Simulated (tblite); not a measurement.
Run report: C7H6O, nudged elastic band

The run: nudged elastic band of C7H6O, SMILES O=Cc1ccccc1. Method and program: GFN2-xTB climbing-image nudged elastic band, gas phase (tblite 0.8.0).

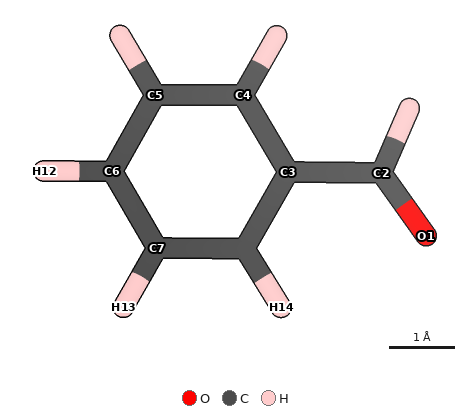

**Figure 1.** The structure (stick view, seen on its broad side; atoms are numbered from 1 in the order of the input).

## Input
```
{"job": {"xc": "GFN2-xTB", "basis": "xTB", "kind": "neb"}, "charge": 0, "multiplicity": 1}
O      3.130403    -0.617993     0.001466
C      2.322077     0.272976     0.062983
C      0.864999     0.104512     0.023195
C      0.021625     1.212280     0.100695
C     -1.349020     1.042250     0.061676
C     -1.887128    -0.230712    -0.054807
C     -1.055069    -1.337662    -0.132685
C      0.315238    -1.173084    -0.094059
H      2.645299     1.329821     0.158420
H      0.447337     2.201587     0.191152
H     -2.002569     1.899964     0.121422
H     -2.959051    -0.359905    -0.084943
H     -1.479673    -2.326348    -0.223669
H      0.984853    -2.018158    -0.153011
```

The first line tells a small driver script what to run in tblite; the rest is the geometry in Å.

Run on 1 CPU thread, shared host.

Run as:
```bash
OMP_NUM_THREADS=1 python <driver script> task.json out
```

## The program's output
```
image   E - E0 / eV
  0       0.0000
  1       0.0555
  2       0.1782
  3       0.2415
  4       0.1649
  5       0.0466
  6       0.0000
```

## Key numbers

| quantity | value |
| --- | --- |
| outcome | converged |
| forward barrier | 0.242 eV |
| wall time | 0.62 s |
| peak memory | 0.19 GiB |

Hardware: one thread of Intel Xeon 6975P-C. The machine was shared with other jobs.
